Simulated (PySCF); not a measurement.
C$_{4}$H$_{12}$Si

The calculation's input:

```
{"job": {"kind": "nmr", "xc": "PBE0", "basis": "pcSseg-1"}, "charge": 0, "multiplicity": 1}
C     -0.525659    -0.841714     1.206027
C     -0.082896    -0.034245    -0.015144
C     -0.069833    -0.956610    -1.235211
C     -1.096089     1.085641    -0.257040
Si     1.661835     0.703661     0.278361
H     -1.517496    -1.264983     1.043797
H     -0.568000    -0.213192     2.093680
H      0.163142    -1.661805     1.400259
H      0.224046    -0.413206    -2.131335
H     -1.061580    -1.377102    -1.405070
H      0.625798    -1.781396    -1.091877
H     -2.090464     0.670531    -0.424640
H     -1.150033     1.753749     0.600387
H     -0.824907     1.673896    -1.131706
H      1.622776     1.584042     1.447984
H      2.613084    -0.384735     0.512995
H      2.069276     1.469498    -0.901375
```

Launched as:

```sh
OMP_NUM_THREADS=1 python probes_run.py task.json out
```

Geometry: GFN2-xTB.

Computed with PBE0/pcSseg-1, SCF density, gas phase, non-relativistic (PySCF 2.14.0).

What will maps of the electron density and electron localisation function show?

Answer. C–C (1.53 Å): ρ at the midpoint is about 1.6 e/Å³; the ELF peaks at about 0.95 between the atoms; a shared electron pair.
C–Si (1.92 Å): the density is about 0.92 e/Å³ at the midpoint; the ELF peaks at about 0.95 between the atoms (localised, covalent bonding).
C–H (1.09 Å): the density is about 2 e/Å³ at the midpoint; the ELF climbs to about 1 towards the hydrogen, as it does in any bond to H: an ordinary covalent bond to hydrogen.
Si–H (1.46 Å): the density is about 0.8 e/Å³ at the midpoint; the ELF climbs to about 1 towards the hydrogen.

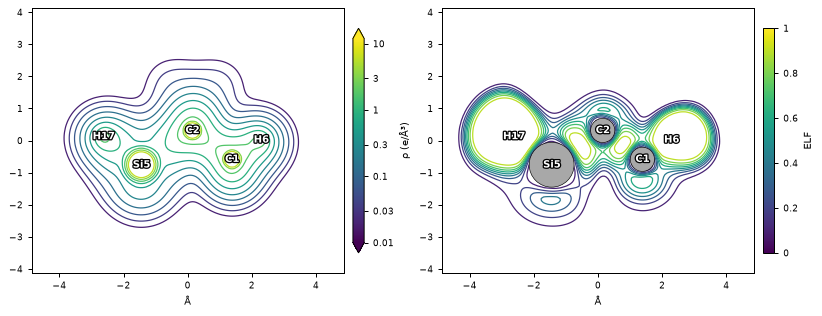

Computed electron density and electron localisation function on the plane of atoms C2, Si5 and H17, in this order. Grey discs cover the atomic cores in the ELF map. 

The PBE0/pcSseg-1 NMR shielding run behind this (17 atoms in its input) needed 21 s of wall time on one thread of Intel Xeon Platinum 8488C, with a peak memory of 0.73 GiB. The host was shared with other jobs, which can slow a run.
